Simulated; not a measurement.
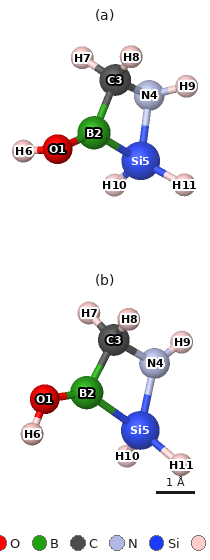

The structure of CH6BNOSi before (top) and after (bottom) a relaxation, at one scale.

A ball-and-stick model, seen at a tilt.

The run was meant to prepare an end point of a later path (torsion) calculation, from a guessed geometry; whether the relaxed structure still is that end point isn't judged here.

Computed with RKS BLYP/6-31G.

Input file:
```yaml
crystal:
  periodic: [false, false, false]
  atoms:
    - { symbol: O, position_ang: [-0.1233, 2.2782, 0.5402] }
    - { symbol: B, position_ang: [0.026, 0.9096, 0.213] }
    - { symbol: C, position_ang: [0.05829, 0.00397, -1.1119] }
    - { symbol: "N", position_ang: [0.10067, -1.36357, -0.59226] }
    - { symbol: Si, position_ang: [0.21348, -0.80677, 1.08984] }
    - { symbol: H, position_ang: [-1.1534, 2.4349, 0.6171] }
    - { symbol: H, position_ang: [-0.96708, 0.09788, -1.66983] }
    - { symbol: H, position_ang: [0.8326, 0.28499, -1.7806] }
    - { symbol: H, position_ang: [1.13017, -1.66262, -0.84934] }
    - { symbol: H, position_ang: [-0.98846, -1.18307, 1.80864] }
    - { symbol: H, position_ang: [1.53815, -0.96865, 1.68751] }
basis:
  gaussian: { orbitals: "6-31G" }
hamiltonian:
  xc: blyp
relax:
  f_tol: 0.015
  max_steps: 40
```

Launched with:
```bash
dft run input.yaml --threads 1 --pin off --max-ram 2048MiB --backend cpu --events-out ev --progress --plain --runs-dir out
```

Question: What changed between the two?

Answer: After 12 accepted moves (14 points after the start) the energy has fallen by 50.5 kcal/mol. Largest force component: 3.6 eV/Å at the start, 0.0039 eV/Å at the end. The line search rejected the trial steps at points 7, 9 of the run, counted from 0. The largest move after the best rigid fit is that of H6, 0.66 Å. Largest moves by element: H 0.66 Å, O 0.58 Å, N 0.36 Å, B 0.26 Å, C 0.17 Å, Si 0.13 Å. Near-neighbour distances that change, for instance: B2–Si5 1.936 → 2.077 Å, N4–H9 1.102 → 1.017 Å, Si5–H10 1.450 → 1.528 Å, Si5–H11 1.462 → 1.528 Å. Bond angles that change, for instance: Si5–N4–H9 104.3° → 134.5°, C3–N4–H9 101.4° → 122.1°, H10–Si5–H11 121.3° → 104.6°. Among other motions, torsion angles change about O1–B2 by about 90°.

Cost: the BLYP/6-31G relaxation behind this (11 atoms in its input) took 1.7 min of wall time on one thread (processor not recorded). The program was a development build.
